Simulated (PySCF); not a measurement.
## C5H11Al: a changed input and its effect

System: C5H11Al, SMILES [CH3][Al]1[CH2]CC[CH2]1.
Method of run 1: GIAO PBE0/pcSseg-1 NMR shielding, non-relativistic, gas phase (PySCF 2.14.0).

The geometry comes from this level: PBE0-D3(BJ)/def2-SVP. Text and figures count atoms from 1; the logs count them from 0 in places.

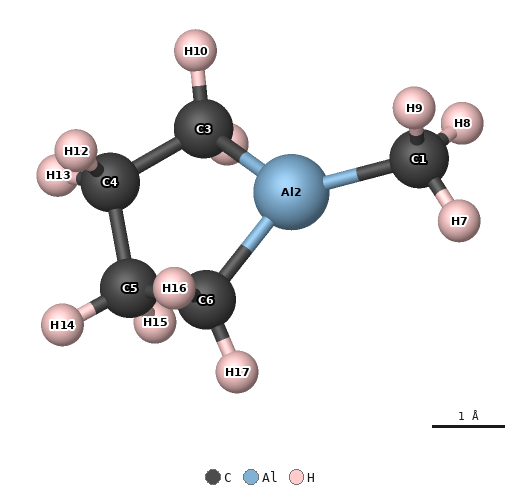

The structure as given in the input (ball-and-stick view, seen at a tilt; atoms are numbered from 1 in the order of the input). Sticks mark near contacts. Bond lengths as drawn: Al–C 1.96 to 1.97 Å, C–C 1.54 Å and C–H 1.10 to 1.11 Å.

**The input, run 1**
```
{"job": {"kind": "nmr", "xc": "PBE0", "basis": "pcSseg-1"}, "charge": 0, "multiplicity": 1}
C      2.689030     0.019244     1.124204
Al     0.879260    -0.006834     0.377563
C      0.147403    -0.783403    -1.280706
C     -1.226168    -0.089234    -1.342563
C     -1.824209     0.077742     0.064723
C     -0.822287     0.761179     1.014870
H      2.693705     0.172665     2.215362
H      3.248131    -0.904923     0.903911
H      3.268922     0.849797     0.682941
H      0.722812    -0.679379    -2.214192
H      0.011180    -1.873331    -1.131516
H     -1.105618     0.916086    -1.788713
H     -1.936757    -0.624070    -1.996910
H     -2.784922     0.618988     0.006623
H     -2.069369    -0.927090     0.457214
H     -0.818302     1.854901     0.837372
H     -1.084775     0.633085     2.077125
```

The first line tells a small driver script what to run in PySCF; the rest is the geometry in Å.

Command:
```bash
OMP_NUM_THREADS=1 python <driver script> task.json out
```

Hardware: 1 CPU thread, shared host.

**Output (run 1)**
```
coarse grid: 13880 points
cycle   1  E = -439.0675129056  dE =  3.245e-01  |g| = 5.771e-01  |ddm| = 3.537e+00
cycle   2  E = -439.0287772602  dE =  3.874e-02  |g| = 6.950e-01  |ddm| = 1.106e+00
cycle   3  E = -439.1579688857  dE = -1.292e-01  |g| = 4.810e-02  |ddm| = 6.447e-01
cycle   4  E = -439.1584048938  dE = -4.360e-04  |g| = 2.347e-02  |ddm| = 6.456e-02
cycle   5  E = -439.1585436421  dE = -1.387e-04  |g| = 4.761e-03  |ddm| = 2.232e-02
cycle   6  E = -439.1585495579  dE = -5.916e-06  |g| = 7.667e-04  |ddm| = 5.367e-03
final grid: 127024 points
cycle   7  E = -439.1938793856  dE = -2.526e-05  |g| = 8.347e-03  |ddm| = 2.271e-02
cycle   8  E = -439.1938697694  dE =  9.616e-06  |g| = 1.037e-02  |ddm| = 1.575e-02
cycle   9  E = -439.1938977203  dE = -2.795e-05  |g| = 4.646e-04  |ddm| = 8.782e-03
cycle  10  E = -439.1938977612  dE = -4.092e-08  |g| = 1.909e-04  |ddm| = 5.473e-04
cycle  11  E = -439.1938977708  dE = -9.565e-09  |g| = 2.991e-05  |ddm| = 1.739e-04
cycle  12  E = -439.1938977710  dE = -2.015e-10  |g| = 5.462e-06  |ddm| = 3.142e-05
converged SCF energy = -439.1938977710

GIAO shielding tensors (ppm)
atom      isotropic    diamagn.    paramagn.     s11        s22        s33       span
  0 C      193.535     252.316     -58.782    182.600    193.955    204.049     21.449
  1 Al     229.410     797.787    -568.377    169.766    225.287    293.177    123.411
  2 C      173.458     251.555     -78.097    159.556    169.497    191.322     31.767
  3 C      154.082     246.837     -92.755    141.908    153.771    166.566     24.658
  4 C      154.257     246.778     -92.520    141.985    154.012    166.776     24.791
  5 C      173.638     251.523     -77.885    159.825    169.884    191.204     31.379
  6 H       31.177      29.116       2.061     26.595     28.708     38.227     11.632
  7 H       31.262      29.087       2.175     26.891     28.613     38.283     11.392
  8 H       31.615      29.155       2.461     27.674     28.343     38.829     11.155
  9 H       30.764      30.674       0.090     26.226     28.704     37.364     11.138
 10 H       31.566      30.937       0.629     26.907     29.151     38.638     11.731
 11 H       30.297      30.814      -0.517     25.655     28.683     36.553     10.898
 12 H       29.093      29.387      -0.294     23.685     27.580     36.013     12.329
 13 H       29.092      29.374      -0.281     23.674     27.591     36.012     12.337
 14 H       30.278      30.763      -0.485     25.585     28.700     36.550     10.965
 15 H       31.525      30.926       0.599     26.882     29.102     38.591     11.708
 16 H       30.775      30.666       0.109     26.171     28.726     37.427     11.256
```

For run 2 the input was changed thus:
```diff
-"xc": "PBE0"
+"xc": "wB97X-D"
+"pop": false
```

How does run 2 compare with run 1?

The total energies belong to different methods, so their difference says nothing on which is more stable or more accurate. The HOMO goes from −6.81 to −8.66 eV. The LUMO goes from −0.55 to 1.15 eV. The dipole moment goes from 0.70 to 0.73 D. Of all shieldings, the largest change is that of Al2, by +6.5 ppm. The functional changes from PBE0 to wB97X-D. The number of SCF iterations is the same.

**Output (run 2)**
```
coarse grid: 13880 points
cycle   1  E = -439.3977891541  dE =  5.245e-01  |g| = 4.014e-01  |ddm| = 3.467e+00
cycle   2  E = -439.4211417833  dE = -2.335e-02  |g| = 3.063e-01  |ddm| = 5.522e-01
cycle   3  E = -439.4447951527  dE = -2.365e-02  |g| = 2.908e-02  |ddm| = 2.453e-01
cycle   4  E = -439.4451110661  dE = -3.159e-04  |g| = 1.332e-02  |ddm| = 5.574e-02
cycle   5  E = -439.4451595090  dE = -4.844e-05  |g| = 2.797e-03  |ddm| = 1.511e-02
cycle   6  E = -439.4451627334  dE = -3.224e-06  |g| = 7.225e-04  |ddm| = 5.346e-03
final grid: 127024 points
cycle   7  E = -439.4852711403  dE = -2.099e-04  |g| = 4.091e-03  |ddm| = 4.009e-02
cycle   8  E = -439.4852751624  dE = -4.022e-06  |g| = 2.660e-03  |ddm| = 8.976e-03
cycle   9  E = -439.4852767268  dE = -1.564e-06  |g| = 5.483e-04  |ddm| = 2.197e-03
cycle  10  E = -439.4852768432  dE = -1.164e-07  |g| = 1.546e-04  |ddm| = 1.182e-03
cycle  11  E = -439.4852768499  dE = -6.739e-09  |g| = 4.174e-05  |ddm| = 2.222e-04
cycle  12  E = -439.4852768507  dE = -7.540e-10  |g| = 1.581e-05  |ddm| = 8.899e-05
converged SCF energy = -439.4852768507

GIAO shielding tensors (ppm)
atom      isotropic    diamagn.    paramagn.     s11        s22        s33       span
  0 C      194.054     252.210     -58.156    184.198    193.714    204.250     20.051
  1 Al     235.958     797.883    -561.926    176.272    237.807    293.794    117.521
  2 C      175.098     251.788     -76.690    160.559    172.377    192.356     31.797
  3 C      154.902     246.683     -91.780    143.101    154.366    167.239     24.138
  4 C      155.072     246.650     -91.578    143.188    154.589    167.440     24.251
  5 C      175.303     251.757     -76.453    160.855    172.740    192.315     31.460
  6 H       31.339      29.224       2.116     26.773     28.837     38.408     11.635
  7 H       31.416      29.195       2.221     27.050     28.741     38.457     11.407
  8 H       31.735      29.273       2.462     27.772     28.468     38.967     11.195
  9 H       30.961      30.826       0.136     26.371     28.837     37.676     11.305
 10 H       31.704      31.154       0.550     27.065     29.281     38.766     11.701
 11 H       30.463      30.976      -0.513     25.866     28.824     36.699     10.833
 12 H       29.297      29.424      -0.127     23.910     27.745     36.235     12.325
 13 H       29.295      29.413      -0.118     23.898     27.754     36.233     12.335
 14 H       30.446      30.928      -0.482     25.798     28.844     36.696     10.899
 15 H       31.668      31.142       0.525     27.043     29.235     38.725     11.683
 16 H       30.970      30.818       0.152     26.317     28.855     37.738     11.421
```

**The two runs side by side**

```csv
quantity,run 1,run 2
outcome,converged,converged
total energy (hartree),−439.193898,−439.485277
HOMO (eV),−6.81,−8.66
LUMO (eV),−0.55,1.15
dipole moment (D),0.70,0.73
shielding of C1 (ppm),193.5,194.1
shielding of Al2 (ppm),229.4,236.0
shielding of C3 (ppm),173.5,175.1
shielding of C4 (ppm),154.1,154.9
shielding of C5 (ppm),154.3,155.1
shielding of C6 (ppm),173.6,175.3
shielding of H13 (ppm),29.1,29.3
SCF iterations,12,12
basis functions,164,164
wall time (shared host),59 s,66 s
```

Hardware for the timed runs behind this: one thread of Intel Xeon at 2.5 GHz. The machines were shared with other jobs.
